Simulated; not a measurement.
## Electronic structure of ClGeH3O···H2 in real space

Input file:

```
crystal:
  periodic: [false, false, false]
  atoms:
    - { symbol: Ge, position_ang: [-0.171324, -0.12768, 0.012973] }
    - { symbol: O, position_ang: [-0.231482, -0.026169, 1.788444] }
    - { symbol: H, position_ang: [-0.533436, -0.835868, 2.222951] }
    - { symbol: Cl, position_ang: [1.885072, -0.538598, -0.615537] }
    - { symbol: H, position_ang: [-0.570832, 1.221306, -0.581695] }
    - { symbol: H, position_ang: [-1.010877, -1.330908, -0.443833] }
    - { symbol: H, position_ang: [1.149663, 2.104581, 0.949828] }
    - { symbol: H, position_ang: [0.929717, 1.849636, 1.582069] }
basis:
  gaussian: { orbitals: def2-SVPD }
hamiltonian:
  xc: b3lyp
  dispersion: d4
relax:
  f_tol: 0.03
  max_steps: 50
output:
  orbitals: {}
```

Command:

```sh
dft run input.yaml --threads 4 --pin off --max-ram 5120MiB --backend cpu --events-out ev --progress --plain --runs-dir out
```

The fields are those of the relaxed geometry.

All numbers below come from RKS B3LYP-D4/def2-SVPD.

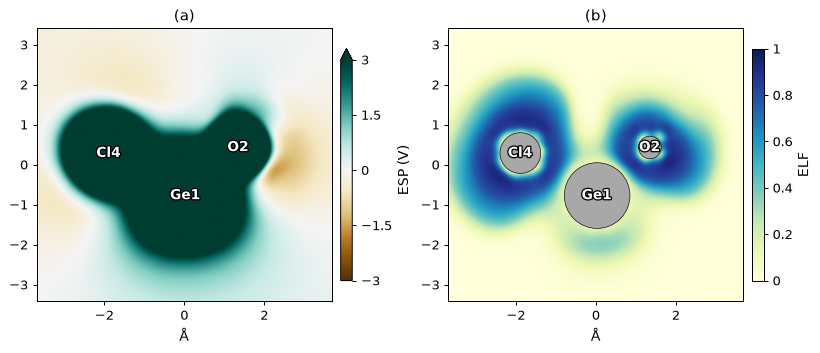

Figure 1. (a) molecular electrostatic potential; (b) electron localisation function on the plane of atoms O2, Ge1 and Cl4. Grey discs cover the atomic cores in the ELF map.

Q: What does the map show?

A:
- The section cuts through Ge, O and Cl sites.
- Ge–O (1.79 Å): the ELF peaks at about 0.90 in the valence shell of O, 0.6 Å from its nucleus, and is about 0.30 at the midpoint.
- Ge–Cl (2.19 Å): the ELF peaks at about 0.85 in the valence shell of Cl, 0.8 Å from its nucleus, and is about 0.65 at the midpoint.
- The ELF also peaks beside Cl4 and O2, away from the bonds: lone-pair regions.
- Outside the dense part of the complex the potential is most negative (−1.5 V) near O2.

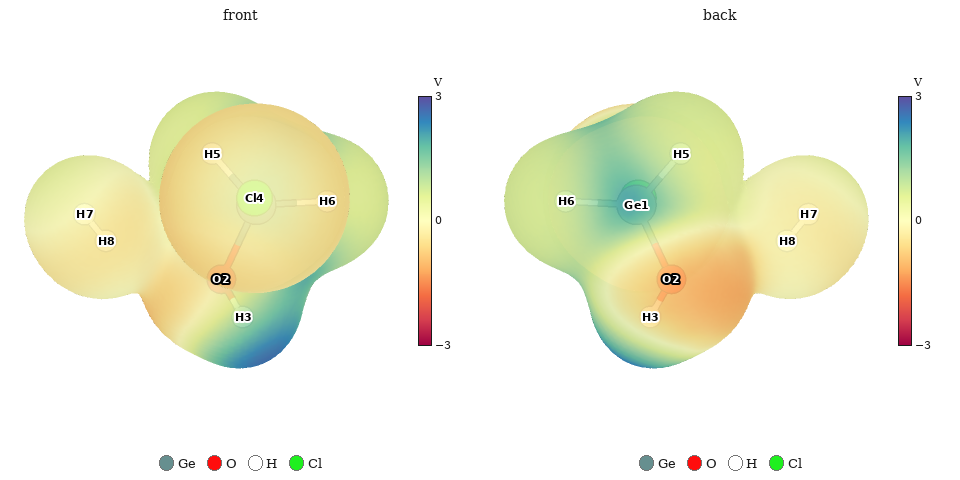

Figure 2. The molecular electrostatic potential painted on the density surface at 0.002 e/bohr³, seen from the front and from behind; the colour scale runs from red (negative) to blue (positive).

Q: Which sites attract a positive test charge, and which a negative one?

A: A positive charge is drawn to the negative regions and a negative charge to the positive ones. The most negative region (about −1.2 V) lies over O2, the most positive (about +2.5 V) over H3. O2 is a likely acceptor of a hydrogen bond.

Cost: the B3LYP-D4/def2-SVPD relaxation behind this (8 atoms in its input) needed 23 s on 4 threads of Arm Neoverse V1, with a peak memory of 0.32 GiB. The host was shared, so the time is rough. The program was a development build.
